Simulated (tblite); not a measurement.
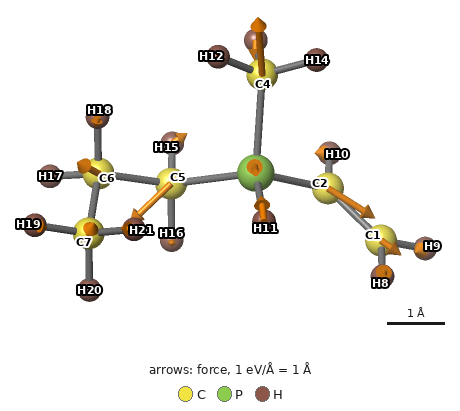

Starting geometry of C$_{6}$H$_{14}$P (charge +1) with the computed forces as orange arrows. A ball-and-stick model, seen at a tilt.

Method: GFN2-xTB geometry optimisation, gas phase in tblite. 

> What follows when this structure is relaxed?

It isn't relaxed: the largest force vector, on a C atom, is 1.46 eV/Å. The final displacements have little in common with the starting forces (cosine between the two patterns 0.16). Over 117 geometry steps the energy falls by 26.5 kJ/mol. The largest move after the best rigid fit is that of an H atom, 0.51 Å. Largest moves by element: H 0.51 Å, C 0.29 Å, P 0.17 Å. Some distances before and after: C–P 1.777 → 1.805 Å, H–P 1.405 → 1.377 Å, C–P 1.767 → 1.792 Å, C–P 1.796 → 1.819 Å. Among the angles between lasting bonds that change: C–P–H 116.7° → 109.1°, C–P–C 104.8° → 111.7°, C–P–C 103.1° → 110.0°. The run took 0.85 s on 1 thread of Arm Neoverse V1, on a shared host.
